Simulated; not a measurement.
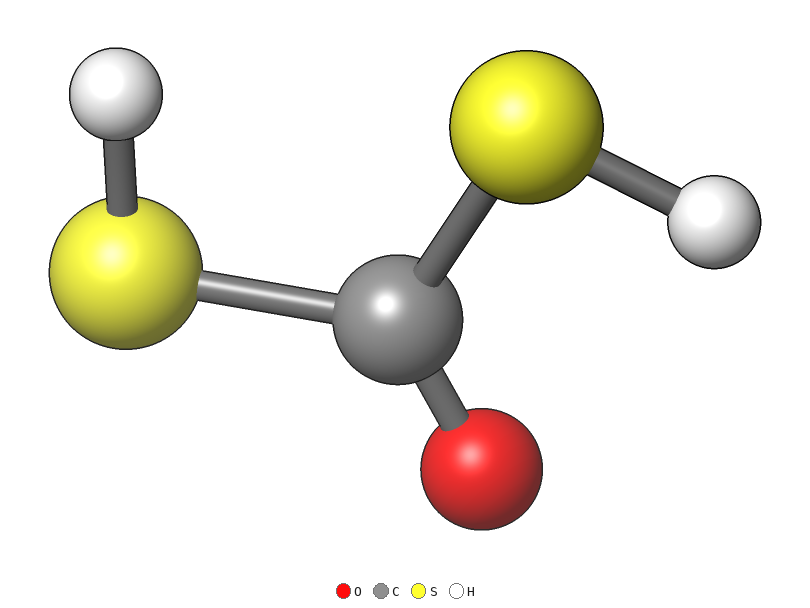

Every bond is drawn as one stick, whatever its order.

Description:

It has 6 atoms: 1 carbon, 2 hydrogen, 1 oxygen and 2 sulfur (CH2OS2). This geometry has Cs symmetry. All atoms lie on one plane. Coordination: 1 C trigonal planar; 2 S bent.

More results for the same structure follow; atom numbers are the same in all pictures, views and colours differ. Computed geometry: PBE0-D4/def2-TZVP optimisation.

## Vibrations

Harmonic vibrations computed with RKS PBE0-D4/def2-TZVP at a stationary point of the same level.

List the wavenumbers.

12 modes: 244, 264, 359, 410, 539, 594, 769, 936, 1031, 1795, 2707, 2711 cm⁻¹.

## Dipole moment

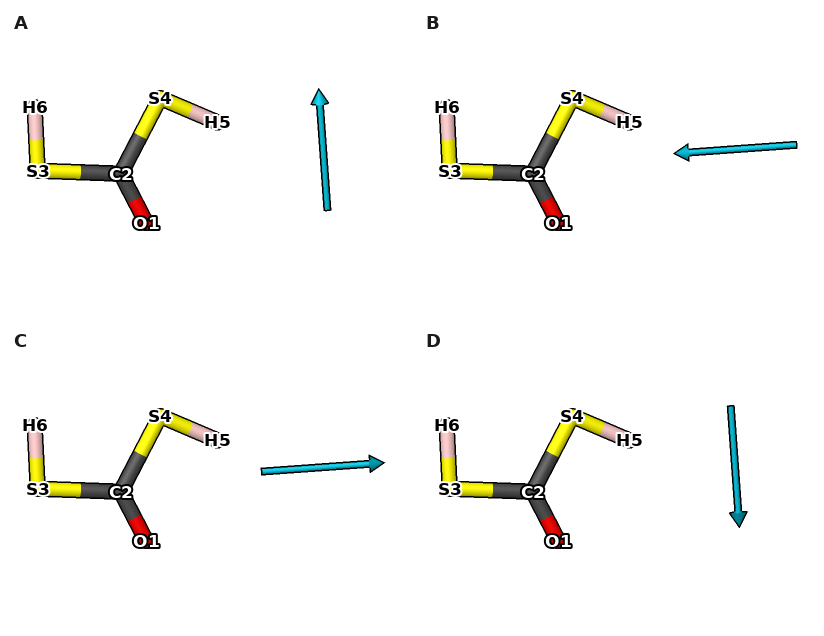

The same molecule four times, each with an arrow. Level of theory: RKS PBE0-D4/def2-TZVP.

Which arrow points along the dipole moment, from the negative to the positive end?

A. The dipole moment is 2.26 D; it points from the side of O1 to the side of S4, H6 (the outermost atoms at the two ends).

## Charges

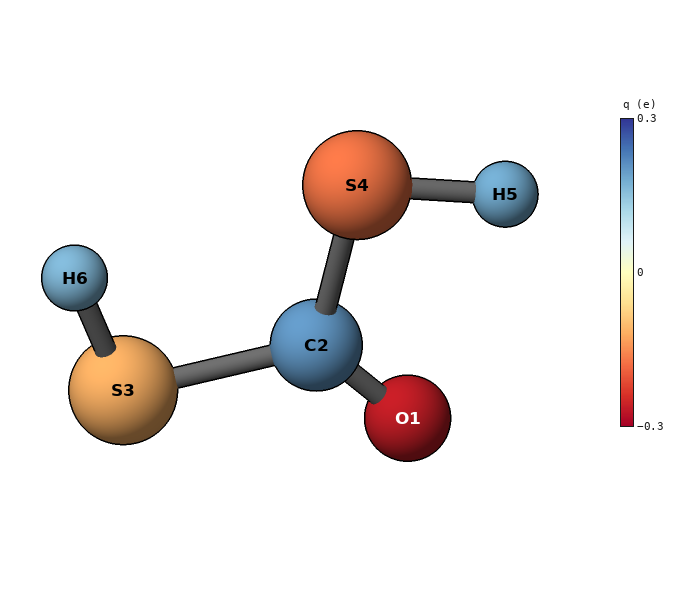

Atoms are coloured by their Mulliken charges. Level of theory: RKS PBE0-D4/def2-TZVP.

List the Mulliken charges.

```json
{"atom": "O1", "value (e)": "−0.26"}
{"atom": "C2", "value (e)": "0.20"}
{"atom": "S3", "value (e)": "−0.11"}
{"atom": "S4", "value (e)": "−0.17"}
{"atom": "H5", "value (e)": "0.18"}
{"atom": "H6", "value (e)": "0.17"}
```

Mulliken values depend strongly on the basis set and can even reverse the polarity of a bond.

Wall times with 6 atoms in the input: PBE0-D4/def2-TZVP relaxation, 12 s; PBE0-D4/def2-TZVP vibrational analysis, 40 s. They ran on 4 threads of Arm Neoverse V1. Launch command: `dft run in.yaml --threads 4 --pin off --events-out ev --progress --plain --max-ram 9574MiB`. Each time covers all that its run computed. The hosts were shared, so the times are rough. The program was a development build.
